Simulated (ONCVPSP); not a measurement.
**Pseudopotential generation, with input and output: Bk**

System: berkelium (Bk, Z = 97), core [Xe] 4f14 5d10 5f8, reference valence 6s2 6p6 6d1 7s1.5 7p0.5, valence charge 11.
Method: ONCV potential, LDA (Perdew-Wang 92), scalar-relativistic, made with ONCVPSP 4.0.1.

Input:
```
# ATOM AND REFERENCE CONFIGURATION
# atsym  z   nc   nv     iexc    psfile
  Bk 97.00   14    5  -001012      upf
#
#   n    l    f
    1    0    2.00
    2    0    2.00
    2    1    6.00
    3    0    2.00
    3    1    6.00
    3    2   10.00
    4    0    2.00
    4    1    6.00
    4    2   10.00
    4    3   14.00
    5    0    2.00
    5    1    6.00
    5    2   10.00
    5    3    8.00
    6    0    2.00
    6    1    6.00
    6    2    1.00
    7    0    1.50
    7    1    0.50
#
# PSEUDOPOTENTIAL AND OPTIMIZATION
# lmax
    2
#
#   l,   rc,      ep,       ncon, nbas, qcut
    0    2.30    0.00    4    8    4.80
    1    2.45    0.00    4    7    5.40
    2    4.00    0.00    4    9    4.20
#
# LOCAL POTENTIAL
# lloc, lpopt,  rc(5),   dvloc0
    4    3    1.45    6.00
#
# VANDERBILT-KLEINMAN-BYLANDER PROJECTORs
# l, nproj, debl
    0    2    2.00
    1    3    1.10
    2    2    3.20
#
# MODEL CORE CHARGE
# icmod, fcfact, rcfact
    3    3.00    1.20
#
# LOG DERIVATIVE ANALYSIS
# epsh1, epsh2, depsh
   -4.00    5.00    0.02
#
# OUTPUT GRID
# rlmax, drl
    6.00    0.01
#
# TEST CONFIGURATIONS
# ncnf
    4
# nvcnf
#   n    l    f
    5
    6    0    2.00
    6    1    6.00
    6    2    1.00
    7    0    2.00
    7    1    0.00
#
    5
    6    0    2.00
    6    1    6.00
    6    2    1.00
    7    0    1.00
    7    1    0.00
#
    5
    6    0    2.00
    6    1    6.00
    6    2    1.00
    7    0    0.00
    7    1    0.00
#
    5
    6    0    2.00
    6    1    6.00
    6    2    0.00
    7    0    2.00
    7    1    1.00
#
```

Command:
```bash
oncvpsp.x < Bk.dat > Bk.out
```

The program's output (extracts):
```
ONCVPSP  (Optimized Norm-Conservinng Vanderbilt PSeudopotential)
scalar-relativistic version 4.0.1

#   n    l    f        energy (Ha)
    1    0    2.00    -4.8612358E+03
    2    0    2.00    -9.2799611E+02
    2    1    6.00    -7.5484796E+02
    3    0    2.00    -2.3836968E+02
    3    1    6.00    -1.9096078E+02
    3    2   10.00    -1.5338908E+02
    4    0    2.00    -6.2698706E+01
    4    1    6.00    -4.7261934E+01
    4    2   10.00    -3.2977560E+01
    4    3   14.00    -1.8248032E+01
    5    0    2.00    -1.4405068E+01
    5    1    6.00    -9.4924254E+00
    5    2   10.00    -4.6741211E+00
    5    3    8.00    -3.1327489E-01
    6    0    2.00    -2.1739578E+00
    6    1    6.00    -1.0118055E+00
    6    2    1.00    -1.0020997E-01
    7    0    1.50    -1.9572507E-01
    7    1    0.50    -5.7897255E-02

Reference configufation results
  iterations    29
  all-electron total energy (Ha)   -3.20615867D+04

Begin loop to  construct optimized pseudo wave functions
and semi-local pseudopoentials for all angular momenta

Calculating optimized projector #   1

 for l=   0

    Fraction of norm inside rc  0.977646
    Optimizing pswf for qcut=   4.80 a_B^-1,  ecut=  11.50 Ha
    Residual kinetic energy error=  2.34D-05 Ha

    Energy error per electron        Cutoff
         Ha          eV             Ha
         0.01000     0.27211        3.61
         0.00100     0.02721        8.28
         0.00010     0.00272       10.27
         0.00001     0.00027       20.68

Calculating optimized projector #   2

 for l=   0

    Fraction of norm inside rc  0.106216
    Optimizing pswf for qcut=   4.80 a_B^-1,  ecut=  11.50 Ha
    Residual kinetic energy error=  5.18D-05 Ha

    Energy error per electron        Cutoff
         Ha          eV             Ha
         0.01000     0.27211        2.90
         0.00100     0.02721        8.37
         0.00010     0.00272       10.97
         0.00001     0.00027       25.87

   Wellstate for l =  1  n =  8
     eigenvalue =   1.0421
     asymptotic potential =   1.5421
     half-point radius =  4.8542

Calculating optimized projector #   1

 for l=   1

    Fraction of norm inside rc  0.914594
    Optimizing pswf for qcut=   5.39 a_B^-1,  ecut=  14.54 Ha
    Residual kinetic energy error=  1.31D-06 Ha

    Energy error per electron        Cutoff
         Ha          eV             Ha
         0.01000     0.27211        4.45
         0.00100     0.02721        5.88
         0.00010     0.00272       10.66
         0.00001     0.00027       12.95

Calculating optimized projector #   2

 for l=   1

    Fraction of norm inside rc  0.030541
    Optimizing pswf for qcut=   5.39 a_B^-1,  ecut=  14.54 Ha
    Residual kinetic energy error=  1.11D-06 Ha

    Energy error per electron        Cutoff
         Ha          eV             Ha
         0.01000     0.27211        2.99
         0.00100     0.02721        4.61
         0.00010     0.00272        9.02
         0.00001     0.00027       12.43

Calculating optimized projector #   3

 for l=   1

    Fraction of norm inside rc  0.149058
    Optimizing pswf for qcut=   5.39 a_B^-1,  ecut=  14.54 Ha
    Residual kinetic energy error=  2.98D-05 Ha

    Energy error per electron        Cutoff
         Ha          eV             Ha
         0.01000     0.27211        4.46
         0.00100     0.02721       10.17
         0.00010     0.00272       13.24
         0.00001     0.00027       17.67

   Wellstate for l =  2  n = 11
     eigenvalue =   3.0998
     asymptotic potential =   3.5998
     half-point radius =  6.9904

Calculating optimized projector #   1

 for l=   2

    Fraction of norm inside rc  0.793958
    Optimizing pswf for qcut=   4.20 a_B^-1,  ecut=   8.81 Ha
    Residual kinetic energy error=  1.68D-08 Ha

    Energy error per electron        Cutoff
         Ha          eV             Ha
         0.01000     0.27211        3.69
         0.00100     0.02721        5.02
         0.00010     0.00272        6.17
         0.00001     0.00027        6.92

Calculating optimized projector #   2

 for l=   2

    Fraction of norm inside rc  0.199627
    Optimizing pswf for qcut=   4.20 a_B^-1,  ecut=   8.81 Ha
    Residual kinetic energy error=  6.06D-05 Ha

    Energy error per electron        Cutoff
         Ha          eV             Ha
         0.01000     0.27211        5.81
         0.00100     0.02721        7.26
         0.00010     0.00272        9.17
         0.00001     0.00027       16.70

Construct Vanderbilt / Kleinmman-Bylander projectors

B matrix Hermiticity error, ll=   0
   1   2    2.3512E-04

  Orthonormal projector coefficients  3.5413E+00  1.0679E+00

B matrix Hermiticity error, ll=   1
   1   2    5.4820E-05
   1   3   -2.3030E-04
   2   3    3.2660E-05

  Orthonormal projector coefficients  4.2616E+00  1.6056E+00  2.4807E-01

B matrix Hermiticity error, ll=   2
   1   2    1.4459E-04

  Orthonormal projector coefficients -7.0459E+00  1.5345E+00

Model core correction analysis
  based on d2Exc/dn_idn_j

d2excae - all-electron derivatives

   -1.981066D-02   -1.618009D-02   -4.814102D-03   -1.680147D-03
   -6.451606D-04
   -1.618004D-02   -1.798495D-02   -9.171754D-03   -4.025219D-03
   -1.011671D-03
   -4.814074D-03   -9.171573D-03   -1.569465D-02   -1.629447D-02
   -9.728777D-03
   -1.680108D-03   -4.024800D-03   -1.629120D-02   -2.163393D-02
   -1.520734D-02
   -6.451690D-04   -1.011630D-03   -9.716667D-03   -1.519453D-02
   -2.563029D-02

d2excps - pseudofunction derivatives with no core correction

   -4.771142D-02   -2.930707D-02   -6.826058D-03   -4.063972D-03
   -1.328204D-03
   -2.930887D-02   -2.781554D-02   -1.192132D-02   -5.339718D-03
   -1.472992D-03
   -6.826223D-03   -1.192117D-02   -1.832363D-02   -1.789108D-02
   -1.011940D-02
   -4.064737D-03   -5.339220D-03   -1.788747D-02   -2.313138D-02
   -1.568708D-02
   -1.328384D-03   -1.472985D-03   -1.010730D-02   -1.567454D-02
   -2.590909D-02

rms 2nd derivative error    7.139391E-03

rmatch, rhocmatch    1.3867    3.1870

Teter function model core charge with specified parameters

d2excps - pseudofunction derivatives with core correction

   -3.263269D-02   -2.289190D-02   -6.037075D-03   -2.854611D-03
   -9.884026D-04
   -2.289201D-02   -2.373823D-02   -1.119066D-02   -4.923483D-03
   -1.285037D-03
   -6.037048D-03   -1.119039D-02   -1.811198D-02   -1.784049D-02
   -1.009339D-02
   -2.854628D-03   -4.922947D-03   -1.783688D-02   -2.301634D-02
   -1.566288D-02
   -9.884404D-04   -1.285005D-03   -1.008129D-02   -1.565035D-02
   -2.589912D-02

rms 2nd derivative error    3.559727E-03

Pseudoatom total energy  -37.142845

Diagnostic tests using Vanderbilt-Kleinman-Bylander pseudopotentials
  1 or more projectors used as specified by nproj input data

   l    rcore       rmatch      e in        delta e   norm test  slope test

   0   2.3057188   2.3757254  -2.1739578   0.0000015   1.0001850   1.0001720
   0   2.3057188   2.3757254  -0.1957251   0.0000013   1.0000290   1.0000236

   1   2.4625447   2.5373129  -1.0118055  -0.0000000   1.0001185   1.0001203
   1   2.4625447   2.5373129  -0.0578973   0.0000009   1.0000265   1.0000228
   1   2.4625447   2.5373129   1.0421027   0.0000176   1.0001965   1.0001965

   2   4.0217822   4.1438922  -0.1002100   0.0000030   1.0019080   1.0019328
   2   4.0217822   4.1438922   3.0997900   0.0000175   1.0006203   1.0006203

 Testing for bound ghosts
   n   l    E NL Schr. Eq   E Basis Diag.   E Cutoff

   1   0       -2.173956       -2.173946     49.93
   2   0       -0.195724       -0.182554     49.93

   2   1       -1.011806       -1.011790     50.18
   3   1       -0.057896       -0.009598     50.18

       2                       -1.419078     27.43  WARNING - GHOST(-)
   3   2       -0.100207       -0.100084     27.43

 Testing for highly-localized positive-energy ghosts
       l    <radius>/rc     E Basis Diag.   E Cutoff

Test configuration 0

   n   l     f        eae           eps        diff
   1   0  2.0000-4861.23584463
   2   0  2.0000 -927.99611306
   2   1  6.0000 -754.84796405
   3   0  2.0000 -238.36967935
   3   1  6.0000 -190.96077979
   3   2 10.0000 -153.38908178
   4   0  2.0000  -62.69870596
   4   1  6.0000  -47.26193397
   4   2 10.0000  -32.97755981
   4   3 14.0000  -18.24803230
   5   0  2.0000  -14.40506831
   5   1  6.0000   -9.49242537
   5   2 10.0000   -4.67412109
   5   3  8.0000   -0.31327489
   6   0  2.0000   -2.17395780   -2.17395633    1.47D-06
   6   1  6.0000   -1.01180551   -1.01180554   -2.37D-08
   6   2  1.0000   -0.10020997   -0.10020701    2.96D-06
   7   0  1.5000   -0.19572507   -0.19572381    1.26D-06
   7   1  0.5000   -0.05789725   -0.05789637    8.81D-07

    Total energies and differences
      AE_ref= -3.20615867D+04  AE_tst= -3.20615867D+04  dif=  0.00D+00
      PS_ref= -3.71428452D+01  PS_tst= -3.71428452D+01  dif=  0.00D+00
      PSP excitation error=  0.00D+00

Test configuration 1

   n   l     f        eae           eps        diff
   1   0  2.0000-4861.20487617
   2   0  2.0000 -927.96542113
   2   1  6.0000 -754.81728146
   3   0  2.0000 -238.33907645
   3   1  6.0000 -190.93017825
   3   2 10.0000 -153.35848621
   4   0  2.0000  -62.66804476
   4   1  6.0000  -47.23126843
   4   2 10.0000  -32.94689755
   4   3 14.0000  -18.21738390
   5   0  2.0000  -14.37439862
   5   1  6.0000   -9.46173407
   5   2 10.0000   -4.64339351
   5   3  8.0000   -0.28259634
   6   0  2.0000   -2.14295639   -2.14017130    2.79D-03
   6   1  6.0000   -0.98115441   -0.97940337    1.75D-03
   6   2  1.0000   -0.07653436   -0.07611944    4.15D-04
   7   0  2.0000   -0.17591243   -0.17566747    2.45D-04

    Total energies and differences
      AE_ref= -3.20615867D+04  AE_tst= -3.20616542D+04  dif= -6.75D-02
      PS_ref= -3.71428452D+01  PS_tst= -3.72103687D+01  dif= -6.75D-02
      PSP excitation error=  5.92D-06

Test configuration 2

   n   l     f        eae           eps        diff
   1   0  2.0000-4861.44802273
   2   0  2.0000 -928.20754958
   2   1  6.0000 -755.05941606
   3   0  2.0000 -238.58084652
   3   1  6.0000 -191.17194735
   3   2 10.0000 -153.60022716
   4   0  2.0000  -62.90991845
   4   1  6.0000  -47.47315019
   4   2 10.0000  -33.18876381
   4   3 14.0000  -18.45921006
   5   0  2.0000  -14.61622066
   5   1  6.0000   -9.70360287
   5   2 10.0000   -4.88533116
   5   3  8.0000   -0.52432156
   6   0  2.0000   -2.38536980   -2.39119306   -5.82D-03
   6   1  6.0000   -1.22284238   -1.22686933   -4.03D-03
   6   2  1.0000   -0.29591527   -0.29702189   -1.11D-03
   7   0  1.0000   -0.37970223   -0.38040400   -7.02D-04

    Total energies and differences
      AE_ref= -3.20615867D+04  AE_tst= -3.20613788D+04  dif=  2.08D-01
      PS_ref= -3.71428452D+01  PS_tst= -3.69346509D+01  dif=  2.08D-01
      PSP excitation error= -3.34D-04

Test configuration 3

   n   l     f        eae           eps        diff
   1   0  2.0000-4861.72952190
   2   0  2.0000 -928.48754751
   2   1  6.0000 -755.33942407
   3   0  2.0000 -238.86010161
   3   1  6.0000 -191.45119687
   3   2 10.0000 -153.87946140
   4   0  2.0000  -63.18929812
   4   1  6.0000  -47.75253947
   4   2 10.0000  -33.46813028
   4   3 14.0000  -18.73849830
   5   0  2.0000  -14.89545880
   5   1  6.0000   -9.98291515
   5   2 10.0000   -5.16477304
   5   3  8.0000   -0.80306230
   6   0  2.0000   -2.66530893   -2.68339536   -1.81D-02
   6   1  6.0000   -1.50054844   -1.51251571   -1.20D-02
   6   2  1.0000   -0.54509292   -0.54684395   -1.75D-03

    Total energies and differences
      AE_ref= -3.20615867D+04  AE_tst= -3.20608889D+04  dif=  6.98D-01
      PS_ref= -3.71428452D+01  PS_tst= -3.64432044D+01  dif=  7.00D-01
      PSP excitation error= -1.85D-03

Test configuration 4

   n   l     f        eae           eps        diff
   1   0  2.0000-4861.30225702
   2   0  2.0000 -928.06418850
   2   1  6.0000 -754.91603546
   3   0  2.0000 -238.43682127
   3   1  6.0000 -191.02790429
   3   2 10.0000 -153.45642771
   4   0  2.0000  -62.76581865
   4   1  6.0000  -47.32907403
   4   2 10.0000  -33.04474971
   4   3 14.0000  -18.31511778
   5   0  2.0000  -14.47254569
   5   1  6.0000   -9.56016548
   5   2 10.0000   -4.74248326
   5   3  8.0000   -0.38152305
   6   0  2.0000   -2.24416193   -2.24550660   -1.34D-03
   6   1  6.0000   -1.07819560   -1.08008979   -1.89D-03
   7   0  2.0000   -0.22712231   -0.22741674   -2.94D-04
   7   1  1.0000   -0.07441332   -0.07465982   -2.47D-04

    Total energies and differences
      AE_ref= -3.20615867D+04  AE_tst= -3.20616038D+04  dif= -1.72D-02
      PS_ref= -3.71428452D+01  PS_tst= -3.71600289D+01  dif= -1.72D-02
      PSP excitation error=  1.69D-05
```

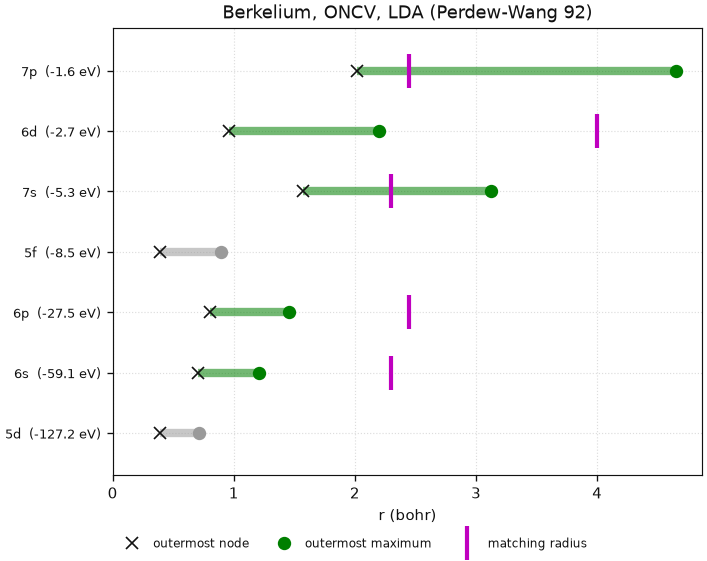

Outer shells of the all-electron reference atom: each bar runs from the outermost node (or the nucleus) to the outermost maximum of u(r); the tick is the radius chosen for the pseudo-wave. Shells without a tick have no pseudo-wave of their own. Levels, nodes and maxima are from ld1.x, scalar-relativistic.

- Radii against the shells: 6s: 2.30 bohr, outside the maximum; 6p: 2.45 bohr, outside the maximum; 7s: 2.30 bohr, between node and maximum; 6d: 4.00 bohr, outside the maximum; 7p: 2.45 bohr, between node and maximum.

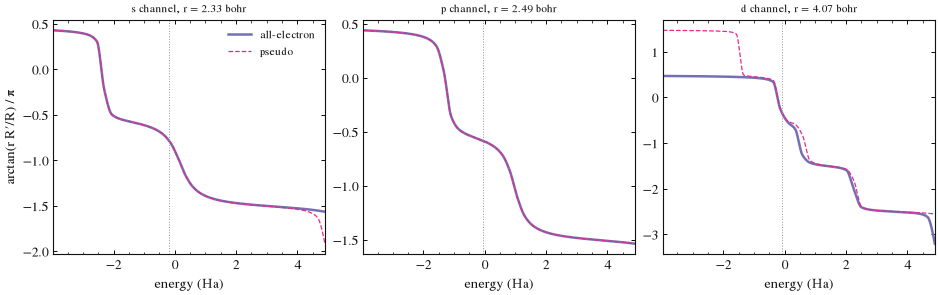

Unwrapped phase arctan(r R′/R) in units of π against energy, all-electron (solid) and pseudo (dashed); the pseudo phase is matched to the all-electron one at the reference energy. Here R(r) is the radial function. A near-vertical step is a level narrower than the spacing of the points behind the curves. The dotted line marks the reference energy of the channel. Not drawn: f: not judged.

- Ghost states: Going away from the reference energies, the phases part by more than π/2 in: d at about 4.9 Ha (above its reference energy, pseudo phase higher); d at about -1.5 Ha (below its reference energy, pseudo phase higher, at the flagged ghost). Such a step is either a state that only one of the two atoms has or an ordinary level shifted in energy. The separate test gives: GHOST(-) flagged for d at -38.6 eV; no localised positive-energy state flagged.
- Range over which the phases agree within 0.05 rad: s: up to about 4.2 Ha; p: over the whole range drawn; d: between about -0.1 and 0.0 Ha.

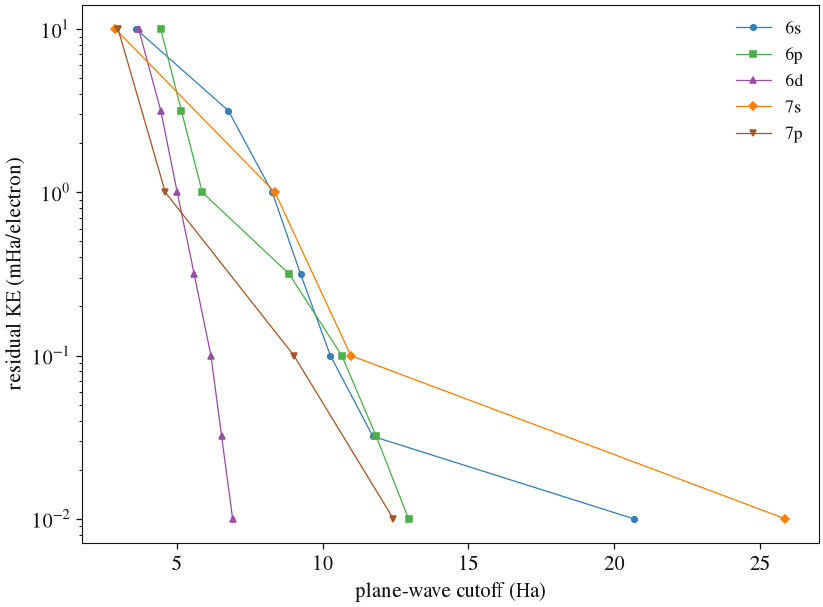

Residual kinetic energy of the pseudo-waves (the first of each channel, and further valence shells) beyond the plane-wave cutoff, as the generator prints it.

- Cutoffs for 1 mHa per electron: 7s: 8.4 Ha; 6s: 8.3 Ha; 6p: 5.9 Ha; 6d: 5.0 Ha; 7p: 4.6 Ha.
- Cutoffs for the occupied states: 8.4 Ha for 1 mHa and 11 Ha for 0.1 mHa per electron. The first is set by 7s. The potential isn't sound: its ghost test gives GHOST(-) flagged for d at -38.6 eV; no localised positive-energy state flagged.

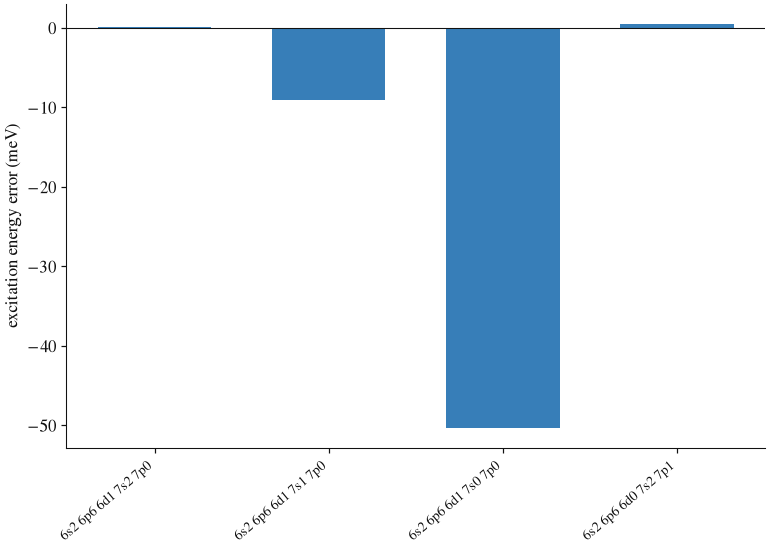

Errors, all-electron minus pseudo, of the energies of valence configurations relative to the unpolarised reference 6s2 6p6 6d1 7s1.5 7p0.5.

- Worst configuration: 6s2 6p6 6d1 7s0 7p0 (charge +2): the error is -50 meV on an all-electron energy of +18.99 eV relative to the reference, or 0.27 %.
- Errors in meV: 6s2 6p6 6d1 7s2 7p0: +0.2; 6s2 6p6 6d1 7s1 7p0: -9.1; 6s2 6p6 6d1 7s0 7p0: -50; 6s2 6p6 6d0 7s2 7p1: +0.5.

Summary:

- outcome: generated, with a ghost state
- cutoffs needed: 8.4 Ha and 11 Ha (the cutoffs at which the residual kinetic energy of the hardest occupied pseudo-wave falls to 1 and 0.1 mHa per electron)
- ghost test: GHOST(-) flagged for d at -38.6 eV; no localised positive-energy state flagged
- largest excitation error: -50 meV (all-electron minus pseudo) for 6s2 6p6 6d1 7s0 7p0, out of 4 test configurations
- rms error of d²Exc/dni dnj: 7.14 mHa without and 3.56 mHa with the model core
- range over which the phases arctan(r R′/R) at the test radius agree within 0.05 rad (a looser test near the poles than one of phase shifts): s: up to about 4.2 Ha; p: over the whole range computed; d: between about -0.1 and 0.0 Ha; f: not judged, local potential alone
- hardware: 1 CPU thread, shared host
- wall time: 8.2 s

Remarks:

The potential has a bound ghost state, so it can't be used as it stands. The open f shell is frozen into the core, so the potential fits one valence alone and carries no f magnetism.
